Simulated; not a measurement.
# Al3Ru2: one candidate of a structure search, part 2 of 3

The task: take a trial cell of Al3Ru2 to zero force and stress.

DFT PBE, scalar-relativistic, plane waves, PAW. Earlier steps stand in the parts before.

### 3 Rough relaxation on the coarse mesh

Contents of input.yaml:

```yaml
crystal:
  lattice:
    - [4.33567688, 0.0, 0.0]
    - [0.0, 4.33567688, 0.0]
    - [0.0, 0.0, 4.33567688]
  atoms:
    - { symbol: Al, position: [0.0, 0.5, 0.5] }
    - { symbol: Al, position: [0.5, 0.0, 0.5] }
    - { symbol: Al, position: [0.5, 0.5, 0.0] }
    - { symbol: Ru, position: [0.0, 0.0, 0.0] }
    - { symbol: Ru, position: [0.5, 0.5, 0.5] }
basis:
  ecutwfc: 420
kpoints:
  mp_grid: { grid: [4, 4, 4] }
hamiltonian:
  xc: pbe
scf:
  occupations: { method: gaussian, width: 0.1 }
  lower_state_search: "off"
output:
  forces: true
  stress: true
  eigenvalues: true
relax:
  adjacent_minimum: "off"
  f_tol: 0.04
  max_steps: 70
  cell: { stress_tol: 0.4 }
```

Started as:

```bash
$ dft run input.yaml --threads 1 --pin off --max-ram 2560MiB --backend cpu --events-out ev --progress --plain --runs-dir out
```

Standard output:

```text
Warning: RAYON_NUM_THREADS=1 ignored (pool sized by the plan → 1); use --threads N
Engine: dft, x86_64-unknown-linux-gnu
Pseudopotentials: kind: paw
Pseudopotential: Al, paw, valence charge 3, recommended cutoff 420 eV (normal), Al.paw
Pseudopotential: Ru, paw, valence charge 16, recommended cutoff 420 eV (normal), Ru.paw
Functional definition: PBE
  parameter kappa = 0.804
  parameter beta = 0.06672455060314922
  exchange = pbe_x(kappa = kappa, mu = beta*pi^2/3)
  correlation = pbe_c(beta = beta)
Crystal: 5 atoms, lattice volume = 81.502 Å³
Basis set: ecut = 420 eV, 1575 PW (Γ), exchange–correlation on 60×60×60 points (8 copies of the dense FFT grid, shifted against one another)
Bands: 26, of which v1, the nominal top of the filled ones, is band 21 counted from 1 (20 counted from 0)
Symmetry: 48 space group operations
Space group: Pm-3m (ITA 221), of the structure as read, at distance tolerance 4.3e-5 Å
k-points: 10 of 64
Non-local potential: Al, projectors of the file, l = 0: 2, l = 1: 2, l = 2: 1
Non-local potential: Ru, projectors of the file, l = 0: 3, l = 1: 2, l = 2: 2, l = 3: 1
PAW form: soft (Blöchl's): semilocal exchange-correlation on the pseudo side does not see the compensation charge
PAW one-centre angular grid: Al, 110 points (default); XC on 64 Gauss nodes
PAW one-centre angular grid: Ru, 590 points (default); XC on 64 Gauss nodes
Initial density: superposition of atomic densities (neutral atoms: chi_scale 0, normalization atom), corrected by the library's trained network
Initial wavefunctions: pseudopotential atomic-orbital guess
Functional: x = pbe(κ = 0.804, μ = 0.2195149727645171), c = pbe(β = 0.06672455060314922)
SCF iter   1: F=—  HF=-13366.867335 eV  |F-HF|=—  |Δ(HF+E_count)|=         —  Δρ=1.98e-2  dr2=7.62e-1  ethr=1.77e-3  ⟨swp⟩=5.9  Hψ=1151  notcnv=0
preconditioner: auto → Resta (q_TF=auto, 2.433 Å⁻¹)  ε∞=14.0  [insulator: Δε(μ)=0.287 eV  Ē_g=5.700 eV  σ=0.100 eV  W_gap=0.87  n_scr=18 (ndim 8)  ℏωp=20.6 eV  f_vac=0.000  D(μ)=2.29/eV (n_scr^D=18)  ε∞_Penn≈14.0]
SCF iter   2: F=—  HF=-13366.806302 eV  |F-HF|=—  |Δ(HF+E_count)|=   6.10e-2  Δρ=7.16e-3  dr2=1.22e-1  ethr=1.77e-3  ⟨swp⟩=1.3  Hψ=344  notcnv=0  defer=2
SCF iter   3: F=—  HF=-13366.794210 eV  |F-HF|=—  |Δ(HF+E_count)|=   1.21e-2  Δρ=1.25e-3  dr2=2.38e-3  ethr=2.99e-4  ⟨swp⟩=1.5  Hψ=263  notcnv=0  defer=5
SCF iter   4: F=—  HF=-13366.793823 eV  |F-HF|=—  |Δ(HF+E_count)|=   3.86e-4  Δρ=2.07e-4  dr2=4.37e-5  ethr=5.81e-6  ⟨swp⟩=2.3  Hψ=394  notcnv=0  defer=5
SCF iter   5: F=—  HF=-13366.793659 eV  |F-HF|=—  |Δ(HF+E_count)|=   1.65e-4  Δρ=6.40e-5  dr2=3.76e-6  ethr=1.07e-7  ⟨swp⟩=2.4  Hψ=424  notcnv=0  defer=5
SCF iter   6: F=—  HF=-13366.793658 eV  |F-HF|=—  |Δ(HF+E_count)|=   6.64e-7  Δρ=1.77e-5  dr2=3.81e-7  ethr=9.18e-9  ⟨swp⟩=2.1  Hψ=365  notcnv=0  defer=5
SCF iter   7: F=-13366.793658 eV  HF=-13366.793658 eV  |F-HF|=1.95e-8  |Δ(HF+E_count)|=   2.63e-8  Δρ=4.81e-6  dr2=3.02e-8  ethr=2.44e-10  ⟨swp⟩=7.2  Hψ=1093  notcnv=0
SCF 1 converged in 7 iterations: F = -13366.793658 eV  dr2 = 3.02e-8
relax step   1: F+E_penalty+E_count = -13366.79365793 eV  Δ(F+E_penalty+E_count) = +0.000e0 eV  max|allowed force component| = 9.940e-30 eV/Å  Δτ_max = 0.0000 Å  P = +16.263 GPa  Ω = 81.502 Å³  (7 SCF iters, dr2 threshold 1.00e-7 eV, accepted)
Crystal: 5 atoms, lattice volume = 90.707 Å³
Basis set: ecut = 420 eV, 1791 PW (Γ), exchange–correlation on 60×60×60 points (8 copies of the dense FFT grid, shifted against one another)
Initial density: handed on by an earlier stage of this run
Initial wavefunctions: those handed on with the density
iter 1 solved again at ethr=2.64e-3 eV; its pass at ethr=3.10e-3 eV (dr2=1.08e0 eV) is discarded
SCF iter   1: F=—  HF=-13367.385559 eV  |F-HF|=—  |Δ(HF+E_count)|=         —  Δρ=2.15e-2  dr2=1.08e0  ethr=2.64e-3  ⟨swp⟩=1.0  Hψ=1360  notcnv=0
preconditioner: auto → Resta (q_TF=auto, 2.390 Å⁻¹)  ε∞=15.3  [insulator: Δε(μ)=0.217 eV  Ē_g=5.149 eV  σ=0.100 eV  W_gap=0.80  n_scr=18 (ndim 8)  ℏωp=19.5 eV  f_vac=0.000  D(μ)=2.60/eV (n_scr^D=18)  ε∞_Penn≈15.3]
SCF iter   2: F=—  HF=-13367.305134 eV  |F-HF|=—  |Δ(HF+E_count)|=   8.04e-2  Δρ=8.42e-3  dr2=1.91e-1  ethr=2.63e-3  ⟨swp⟩=1.0  Hψ=260  notcnv=0
SCF iter   3: F=—  HF=-13367.287475 eV  |F-HF|=—  |Δ(HF+E_count)|=   1.77e-2  Δρ=1.32e-3  dr2=1.79e-3  ethr=4.65e-4  ⟨swp⟩=1.0  Hψ=332  notcnv=0
SCF iter   4: F=—  HF=-13367.287223 eV  |F-HF|=—  |Δ(HF+E_count)|=   2.52e-4  Δρ=2.37e-4  dr2=6.08e-5  ethr=4.37e-6  ⟨swp⟩=2.2  Hψ=461  notcnv=0
SCF iter   5: F=—  HF=-13367.287135 eV  |F-HF|=—  |Δ(HF+E_count)|=   8.80e-5  Δρ=9.48e-5  dr2=9.26e-6  ethr=1.48e-7  ⟨swp⟩=2.1  Hψ=352  notcnv=0
SCF iter   6: F=-13367.287133 eV  HF=-13367.287134 eV  |F-HF|=5.13e-8  |Δ(HF+E_count)|=   1.05e-6  Δρ=2.01e-5  dr2=4.27e-7  ethr=1.22e-9  ⟨swp⟩=5.8  Hψ=1326  notcnv=0
SCF 2 converged in 6 iterations: F = -13367.287133 eV  dr2 = 4.27e-7
relax step   2: F+E_penalty+E_count = -13367.28713349 eV  Δ(F+E_penalty+E_count) = -4.935e-1 eV  max|allowed force component| = 3.379e-30 eV/Å  Δτ_max = 0.0000 Å  P = +2.217 GPa  Ω = 90.707 Å³  energy of the carried Pulay correction = -3.265e-3 eV  (6 SCF iters, dr2 threshold 5.00e-7 eV, accepted)
Crystal: 5 atoms, lattice volume = 92.352 Å³
Basis set: ecut = 420 eV, 1839 PW (Γ), exchange–correlation on 60×60×60 points (8 copies of the dense FFT grid, shifted against one another)
iter 1 solved again at ethr=6.44e-5 eV; its pass at ethr=3.10e-3 eV (dr2=2.64e-2 eV) is discarded
SCF iter   1: F=—  HF=-13367.302191 eV  |F-HF|=—  |Δ(HF+E_count)|=         —  Δρ=3.36e-3  dr2=2.70e-2  ethr=6.44e-5  ⟨swp⟩=1.0  Hψ=1318  notcnv=0
preconditioner: auto → Resta (q_TF=auto, 2.383 Å⁻¹)  ε∞=15.4  [insulator: Δε(μ)=0.242 eV  Ē_g=5.084 eV  σ=0.100 eV  W_gap=0.86  n_scr=18 (ndim 8)  ℏωp=19.3 eV  f_vac=0.000  D(μ)=2.62/eV (n_scr^D=18)  ε∞_Penn≈15.4]
SCF iter   2: F=—  HF=-13367.300287 eV  |F-HF|=—  |Δ(HF+E_count)|=   1.90e-3  Δρ=1.36e-3  dr2=5.04e-3  ethr=6.44e-5  ⟨swp⟩=1.0  Hψ=260  notcnv=0
SCF iter   3: F=—  HF=-13367.299836 eV  |F-HF|=—  |Δ(HF+E_count)|=   4.52e-4  Δρ=2.01e-4  dr2=5.45e-5  ethr=1.23e-5  ⟨swp⟩=1.3  Hψ=264  notcnv=0
SCF iter   4: F=—  HF=-13367.299737 eV  |F-HF|=—  |Δ(HF+E_count)|=   9.84e-5  Δρ=3.76e-5  dr2=1.07e-6  ethr=1.33e-7  ⟨swp⟩=2.0  Hψ=458  notcnv=0
iter 5 did not close the SCF: its close was put off for the readings that it lacked (scf_convergence_deferred on its scf_iter line)
SCF iter   5: F=-13367.299737 eV  HF=-13367.299737 eV  |F-HF|=1.10e-7  |Δ(HF+E_count)|=   3.82e-8  Δρ=1.43e-5  dr2=2.30e-7  ethr=2.61e-9  ⟨swp⟩=2.1  Hψ=357  notcnv=0
SCF iter   6: F=-13367.299737 eV  HF=-13367.299737 eV  |F-HF|=1.04e-8  |Δ(HF+E_count)|=   1.71e-8  Δρ=4.62e-6  dr2=2.05e-8  ethr=5.60e-10  ⟨swp⟩=2.0  Hψ=1022  notcnv=0
SCF 3 converged in 6 iterations: F = -13367.299737 eV  dr2 = 2.05e-8
relax step   3: F+E_penalty+E_count = -13367.29973711 eV  Δ(F+E_penalty+E_count) = -1.260e-2 eV  max|allowed force component| = 1.510e-29 eV/Å  Δτ_max = 0.0000 Å  P = +0.372 GPa  Ω = 92.352 Å³  energy of the carried Pulay correction = -3.812e-3 eV  (6 SCF iters, dr2 threshold 5.00e-7 eV, accepted)
Basis set: ecut = 420 eV, 1839 PW (Γ), exchange–correlation on 64×64×64 points (8 copies of the dense FFT grid, shifted against one another)
Initial wavefunctions: pseudopotential atomic-orbital guess (no wavefunctions were taken with the density)
iter 1 solved again at ethr=1.15e-7 eV; its pass at ethr=3.10e-3 eV (dr2=4.71e-5 eV) is discarded
SCF iter   1: F=—  HF=-13367.305080 eV  |F-HF|=—  |Δ(HF+E_count)|=         —  Δρ=3.71e-4  dr2=5.62e-6  ethr=1.15e-7  ⟨swp⟩=3.1  Hψ=1852  notcnv=0
preconditioner: auto → Resta (q_TF=auto, 2.383 Å⁻¹)  ε∞=15.4  [insulator: Δε(μ)=0.248 eV  Ē_g=5.089 eV  σ=0.100 eV  W_gap=0.87  n_scr=18 (ndim 8)  ℏωp=19.3 eV  f_vac=0.000  D(μ)=2.60/eV (n_scr^D=18)  ε∞_Penn≈15.4]
SCF iter   2: F=—  HF=-13367.305304 eV  |F-HF|=—  |Δ(HF+E_count)|=   2.24e-4  Δρ=1.89e-4  dr2=1.41e-6  ethr=1.37e-8  ⟨swp⟩=2.0  Hψ=336  notcnv=0
SCF iter   3: F=—  HF=-13367.305414 eV  |F-HF|=—  |Δ(HF+E_count)|=   1.10e-4  Δρ=7.10e-6  dr2=8.48e-9  ethr=3.43e-9  ⟨swp⟩=2.1  Hψ=373  notcnv=0
iter 4 did not close the SCF: its close was put off for the readings that it lacked (scf_convergence_deferred on its scf_iter line)
SCF iter   4: F=-13367.305415 eV  HF=-13367.305415 eV  |F-HF|=1.43e-9  |Δ(HF+E_count)|=   9.77e-8  Δρ=1.27e-6  dr2=4.91e-10  ethr=2.07e-11  ⟨swp⟩=2.1  Hψ=462  notcnv=0
iter 5 did not close the SCF: its close was put off for the readings that it lacked (scf_convergence_deferred on its scf_iter line)
SCF iter   5: F=-13367.305415 eV  HF=-13367.305415 eV  |F-HF|=1.82e-11  |Δ(HF+E_count)|=   1.48e-9  Δρ=2.05e-7  dr2=2.90e-11  ethr=1.20e-12  ⟨swp⟩=2.3  Hψ=361  notcnv=0
SCF iter   6: F=-13367.305415 eV  HF=-13367.305415 eV  |F-HF|=0.00e0  |Δ(HF+E_count)|=  2.18e-11  Δρ=4.59e-8  dr2=2.41e-12  ethr=1.00e-12  ⟨swp⟩=2.0  Hψ=579  notcnv=0
SCF 4 converged in 6 iterations: F = -13367.305415 eV  dr2 = 2.41e-12
relax step   4: F+E_penalty+E_count = -13367.30541454 eV  Δ(F+E_penalty+E_count) = -5.677e-3 eV  max|allowed force component| = 6.732e-30 eV/Å  Δτ_max = 0.0000 Å  P = +0.453 GPa  Ω = 92.352 Å³  stress off target by 4.53e-1 GPa  SCF on the basis re-selected at this cell (its energy is not comparable with the rows above)  (6 SCF iters)
basis re-selected at this cell: Δ(F+E_penalty+E_count) = -5.677e-3 eV, ΔP = +0.081 GPa vs the last step (what re-selecting the basis moved, of the pressure what is left beyond the Pulay correction that the steps carried, after the strain that the cell walked since its last selection, with what the two solves' SCF thresholds leave and, on support functions, any second-order correction that the steps lacked; it is no measure of the basis error at this ecutwfc). The dense FFT grid was sized anew with the basis: this SCF ran on 32×32×32 points, the steps before it on 30×30×30, so part of this shift can come from that change (see relax.cell in the input reference). This SCF's stress stands 4.53e-1 GPa from its target on what of the cell is left free (relax.cell.stress_tol is 4.00e-1 GPa) and its largest allowed force component is 6.73e-30 eV/Å (relax.f_tol is 4.00e-2 eV/Å): not within both, so this SCF does not close the relaxation
Crystal: 5 atoms, lattice volume = 92.765 Å³
iter 1 solved again at ethr=3.96e-6 eV; its pass at ethr=3.10e-3 eV (dr2=1.62e-3 eV) is discarded
SCF iter   1: F=—  HF=-13367.306132 eV  |F-HF|=—  |Δ(HF+E_count)|=         —  Δρ=8.28e-4  dr2=1.64e-3  ethr=3.96e-6  ⟨swp⟩=2.0  Hψ=1087  notcnv=0
preconditioner: auto → Resta (q_TF=auto, 2.381 Å⁻¹)  ε∞=15.5  [insulator: Δε(μ)=0.244 eV  Ē_g=5.066 eV  σ=0.100 eV  W_gap=0.86  n_scr=18 (ndim 8)  ℏωp=19.3 eV  f_vac=0.000  D(μ)=2.63/eV (n_scr^D=18)  ε∞_Penn≈15.5]
SCF iter   2: F=—  HF=-13367.306022 eV  |F-HF|=—  |Δ(HF+E_count)|=   1.10e-4  Δρ=3.36e-4  dr2=3.08e-4  ethr=3.96e-6  ⟨swp⟩=1.0  Hψ=260  notcnv=0
SCF iter   3: F=—  HF=-13367.305890 eV  |F-HF|=—  |Δ(HF+E_count)|=   1.32e-4  Δρ=4.93e-5  dr2=3.85e-6  ethr=7.51e-7  ⟨swp⟩=1.3  Hψ=264  notcnv=0
iter 4 did not close the SCF: its close was put off for the readings that it lacked (scf_convergence_deferred on its scf_iter line)
SCF iter   4: F=-13367.305889 eV  HF=-13367.305889 eV  |F-HF|=1.04e-7  |Δ(HF+E_count)|=   2.69e-7  Δρ=1.25e-5  dr2=1.59e-7  ethr=9.38e-9  ⟨swp⟩=2.2  Hψ=370  notcnv=0
iter 5 did not close the SCF: its close was put off for the readings that it lacked (scf_convergence_deferred on its scf_iter line)
SCF iter   5: F=-13367.305889 eV  HF=-13367.305889 eV  |F-HF|=5.04e-10  |Δ(HF+E_count)|=   2.32e-8  Δρ=3.29e-6  dr2=1.08e-8  ethr=3.89e-10  ⟨swp⟩=2.3  Hψ=400  notcnv=0
SCF iter   6: F=-13367.305889 eV  HF=-13367.305889 eV  |F-HF|=4.64e-10  |Δ(HF+E_count)|=  2.80e-10  Δρ=9.50e-7  dr2=1.07e-9  ethr=2.62e-11  ⟨swp⟩=1.3  Hψ=720  notcnv=0
SCF 5 converged in 6 iterations: F = -13367.305889 eV  dr2 = 1.07e-9
relax step   5: F+E_penalty+E_count = -13367.30588921 eV  Δ(F+E_penalty+E_count) = -4.747e-4 eV  max|allowed force component| = 5.254e-29 eV/Å  Δτ_max = 0.0000 Å  P = +0.022 GPa  Ω = 92.765 Å³  energy of the carried Pulay correction = -1.351e-4 eV  (6 SCF iters, dr2 threshold 5.00e-7 eV, accepted)
iter 1 solved again at ethr=1.32e-7 eV; its pass at ethr=3.10e-3 eV (dr2=5.41e-5 eV) is discarded
SCF iter   1: F=—  HF=-13367.306182 eV  |F-HF|=—  |Δ(HF+E_count)|=         —  Δρ=1.34e-5  dr2=4.18e-8  ethr=1.32e-7  ⟨swp⟩=3.0  Hψ=1833  notcnv=0
preconditioner: auto → Resta (q_TF=auto, 2.381 Å⁻¹)  ε∞=15.5  [insulator: Δε(μ)=0.246 eV  Ē_g=5.067 eV  σ=0.100 eV  W_gap=0.87  n_scr=18 (ndim 8)  ℏωp=19.3 eV  f_vac=0.000  D(μ)=2.63/eV (n_scr^D=18)  ε∞_Penn≈15.5]
SCF iter   2: F=—  HF=-13367.306079 eV  |F-HF|=—  |Δ(HF+E_count)|=   1.03e-4  Δρ=6.51e-6  dr2=6.69e-9  ethr=1.02e-10  ⟨swp⟩=3.0  Hψ=527  notcnv=0
iter 3 did not close the SCF: its close was put off for the readings that it lacked (scf_convergence_deferred on its scf_iter line)
SCF iter   3: F=-13367.306079 eV  HF=-13367.306079 eV  |F-HF|=1.65e-9  |Δ(HF+E_count)|=   5.96e-9  Δρ=3.08e-6  dr2=1.71e-9  ethr=1.63e-11  ⟨swp⟩=1.1  Hψ=261  notcnv=0
iter 4 did not close the SCF: its close was put off for the readings that it lacked (scf_convergence_deferred on its scf_iter line)
SCF iter   4: F=-13367.306079 eV  HF=-13367.306079 eV  |F-HF|=2.36e-11  |Δ(HF+E_count)|=   1.80e-9  Δρ=2.71e-7  dr2=6.73e-11  ethr=4.18e-12  ⟨swp⟩=2.2  Hψ=460  notcnv=0
iter 5 did not close the SCF: its close was put off for the readings that it lacked (scf_convergence_deferred on its scf_iter line)
SCF iter   5: F=-13367.306079 eV  HF=-13367.306079 eV  |F-HF|=3.64e-12  |Δ(HF+E_count)|=  7.28e-12  Δρ=1.38e-7  dr2=1.87e-11  ethr=1.00e-12  ⟨swp⟩=1.0  Hψ=260  notcnv=0
iter 6 did not close the SCF: its close was put off for the readings that it lacked (scf_convergence_deferred on its scf_iter line)
SCF iter   6: F=-13367.306079 eV  HF=-13367.306079 eV  |F-HF|=3.64e-12  |Δ(HF+E_count)|=    0.00e0  Δρ=1.59e-8  dr2=1.69e-13  ethr=1.00e-12  ⟨swp⟩=1.0  Hψ=260  notcnv=0
SCF iter   7: F=-13367.306079 eV  HF=-13367.306079 eV  |F-HF|=0.00e0  |Δ(HF+E_count)|=    0.00e0  Δρ=4.45e-9  dr2=1.50e-14  ethr=1.00e-12  ⟨swp⟩=1.0  Hψ=560  notcnv=0
SCF 6 converged in 7 iterations: F = -13367.306079 eV  dr2 = 1.50e-14
relax step   6: F+E_penalty+E_count = -13367.30607916 eV  Δ(F+E_penalty+E_count) = -1.899e-4 eV  max|allowed force component| = 5.964e-29 eV/Å  Δτ_max = 0.0000 Å  P = +0.020 GPa  Ω = 92.765 Å³  stress off target by 2.04e-2 GPa  SCF on the basis re-selected at this cell (its energy is not comparable with the rows above)  (7 SCF iters)
basis re-selected at this cell: Δ(F+E_penalty+E_count) = -1.899e-4 eV, ΔP = -0.002 GPa vs the last step (what re-selecting the basis moved, of the pressure what is left beyond the Pulay correction that the steps carried, after the strain that the cell walked since its last selection, with what the two solves' SCF thresholds leave and, on support functions, any second-order correction that the steps lacked; it is no measure of the basis error at this ecutwfc). This SCF's stress stands 2.04e-2 GPa from its target on what of the cell is left free (relax.cell.stress_tol is 4.00e-1 GPa) and its largest allowed force component is 5.96e-29 eV/Å (relax.f_tol is 4.00e-2 eV/Å): within both
SCF converged after 7 iterations
Free energy (F): -13367.306079 eV
Harris-Foulkes:  -13367.306079 eV  (|F-HF|=0.00e0)
Internal energy: -13367.292941 eV  (E = F + TS)
E sigma→0 (E₀):  -13367.299510 eV
Entropy (-TS):   -0.013138 eV (-2.628 meV/atom)
Fermi energy:    10.048775 eV
--- Per-component energies (eV) ---
  E_band       = -447.734449
  E_kinetic    = 1105.582439
  E_local      = -4597.844696  (includes V_loc(G=0)·N_el)
  E_nonlocal   = 726.846093
  E_hartree    = 1670.504872
  E_xc         = -497.818361
  E_vxc        = -561.670769  (∫ρ·V_xc dr)
  E_paw        = -8328.400420  (= ΣΔE_a)
  E_vpaw       = -461.656906  (= ΣTr[D̂ρ^β])
  E_aug_tail   = -0.000355  (compensation charges beyond the density's cutoff)
  E_ewald      = -3446.162512
  E_smearing   = -0.013138  (= −TS)
  E_closure    = -0.000000  (closes the sum)
  Σ components = -13367.306079   (vs F -13367.306079, Δ=0.00e0)
--- Forces (eV/Å), atoms counted from 1 ---
  atom   1  Al    -0.00000000    -0.00000000    -0.00000000
  atom   2  Al    -0.00000000     0.00000000     0.00000000
  atom   3  Al     0.00000000     0.00000000     0.00000000
  atom   4  Ru     0.00000000     0.00000000    -0.00000000
  atom   5  Ru    -0.00000000     0.00000000    -0.00000000
  max |Σ_I F_I| component: 8.05e-29 eV/Å
--- Stress (GPa, compression-positive) ---
        0.020352      -0.000000      -0.000000
       -0.000000       0.020352       0.000000
       -0.000000       0.000000       0.020352
  P = ⅓ Tr σ = 0.0204 GPa (0.204 kbar)
--- Band table (eV; the first three rows and the last of 10) ---
  k-point 0: bands = ["-61.9177", "-61.4191", "-32.0988", "-32.0988", "-32.0988", "-31.4572", "-31.4572", "-31.4572", "1.4290", "5.1015", "5.1015", "7.5461", "7.5461", "7.5461", "8.6861", "8.6861", "8.6861", "8.8912", "8.8912", "9.5914", "9.5914", "9.5914", "11.4175", "13.6937", "13.6937", "14.2825"]
  k-point 1: bands = ["-61.9173", "-61.4191", "-32.1029", "-32.0988", "-32.0988", "-31.4577", "-31.4572", "-31.4572", "1.8844", "4.8864", "5.2526", "7.2178", "7.2870", "7.2870", "7.6357", "8.3649", "8.3649", "8.6105", "9.3326", "9.4782", "10.5321", "10.5321", "12.2362", "13.5895", "14.0206", "14.4049"]
  k-point 2: bands = ["-61.9170", "-61.4191", "-32.1070", "-32.0988", "-32.0988", "-31.4583", "-31.4572", "-31.4572", "2.7361", "3.9584", "5.4300", "6.8241", "7.0848", "7.0848", "7.7378", "8.1802", "8.1802", "8.3018", "9.3523", "9.6404", "11.6870", "11.6870", "12.4926", "12.8495", "13.4554", "13.4554"]
  k-point 9: bands = ["-61.9158", "-61.4190", "-32.1072", "-32.1072", "-32.1072", "-31.4581", "-31.4581", "-31.4581", "5.7221", "5.7221", "5.7221", "5.9939", "5.9939", "5.9939", "6.3332", "6.9642", "6.9642", "9.7346", "9.7346", "9.9599", "10.6498", "10.6498", "10.6498", "11.2063", "11.2063", "11.2063"]
--- Relaxed structure (4 steps of the walk, 4 accepted, 2 SCFs on fresh bases) ---
  F+E_penalty+E_count = -13367.30607916 eV   max|allowed force component| = 5.964e-29 eV/Å   (the final SCF, on the basis selected at the relaxed cell)
  cell:  # Å, volume = 92.7645 Å³
    - [4.526827429971481, 5.456801509097168e-34, 1.5407439555097885e-33]
    - [8.024708101613482e-34, 4.526827429971481, 0.0]
    - [1.6691392851356043e-33, 0.0, 4.526827429971481]
  atoms:
    - { symbol: Al, position: [3.886794952618956e-36, 0.49999999999999994, 0.49999999999999994] }
    - { symbol: Al, position: [0.49999999999999994, -9.022916854280508e-37, 0.49999999999999994] }
    - { symbol: Al, position: [0.49999999999999994, 0.49999999999999994, -3.2389957938425195e-37] }
    - { symbol: Ru, position: [-2.0174316658853497e-35, -3.2389957938590372e-37, 1.642633581169071e-36] }
    - { symbol: Ru, position: [0.49999999999999994, 0.49999999999999994, 0.49999999999999994] }
```

It took 10 s on 1 thread of Intel Xeon at 2.70GHz, shared host; peak memory 0.37 GiB.

Relaxation path:

```
step  E - E(step 1) (eV/cell)  largest force component (eV/Å)  pressure (GPa)  volume (Å³)
   1                   0.0000                          0.0000           16.26        81.50
   2                  -0.4935                          0.0000            2.22        90.71
   3                  -0.5061                          0.0000            0.37        92.35
   4                  -0.5118                          0.0000            0.45        92.35
   5                  -0.5122                          0.0000            0.02        92.76
   6                  -0.5124                          0.0000            0.02        92.76
```

Step 1 is the start. Steps 4, 6 each repeat the geometry before them on a plane-wave basis chosen anew, so the energy can jump there without any move.

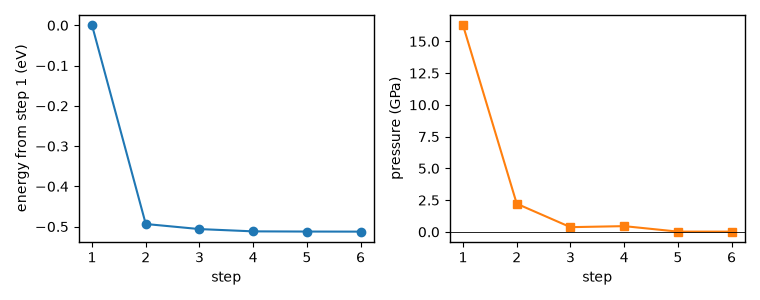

Energy and pressure along the relaxation.

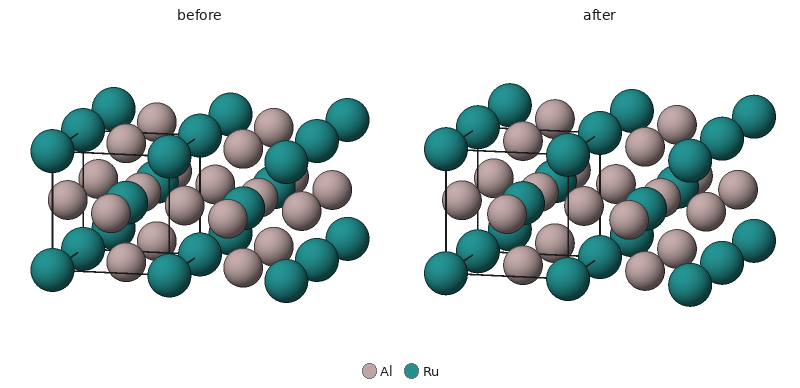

Before and after, at one scale.

|  | before | after | change |
| --- | --- | --- | --- |
| a (Å) | 4.336 | 4.527 | +4.4 % |
| b (Å) | 4.336 | 4.527 | +4.4 % |
| c (Å) | 4.336 | 4.527 | +4.4 % |
| volume (Å³/atom) | 16.30 | 18.55 | +13.8 % |
| shortest distance (Å) | 2.168 | 2.263 | +4.4 % |
| space group (0.01 Å) | Pm-3m | Pm-3m | same |

Forces and stress were held to the start's 48 operations: a distortion of lower symmetry was not tested.

(Continued in part 3 of 3.)
